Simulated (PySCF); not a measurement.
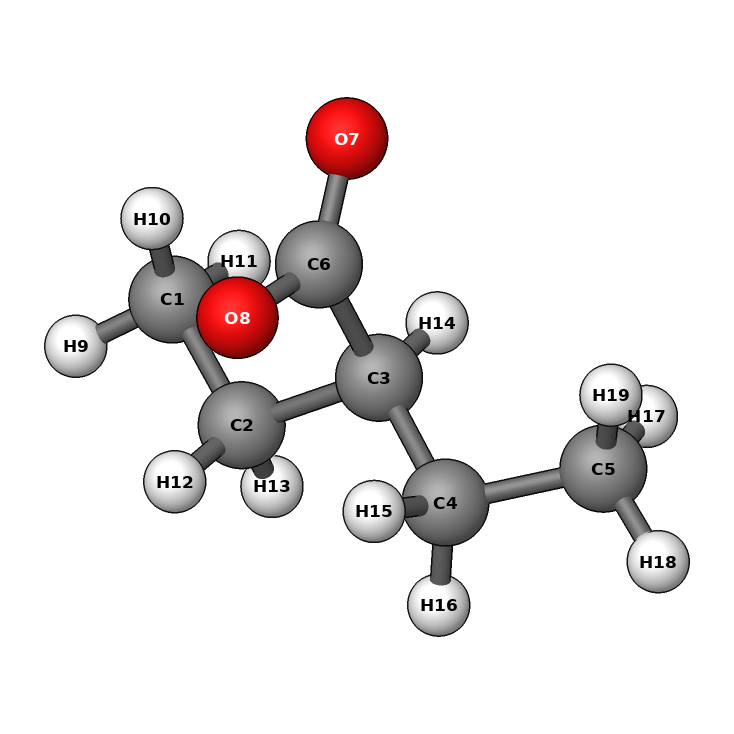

Charge −1, singlet. Geometry: a frame of a GFN2-xTB molecular-dynamics simulation, not a minimum. Properties computed with GIAO PBE0/pcSseg-1 NMR shielding, non-relativistic, gas phase (PySCF 2.14.0). Principal shieldings σ11 ≤ σ22 ≤ σ33, span Ω = σ33 − σ11, skew κ = 3(σiso − σ22)/Ω.

Give the shielding tensors of the O atoms.

```csv
atom,σ11,σ22,σ33,σiso,Ω,κ
O7,−274.1,−43.1,222.9,−31.4,496.9,0.07
O8,−155.9,−7.2,297.0,44.6,452.9,0.34
```

Shieldings and span in ppm.

The PBE0/pcSseg-1 NMR shielding run behind this (19 atoms in its input) took 92 s of wall time on one thread (processor not recorded).
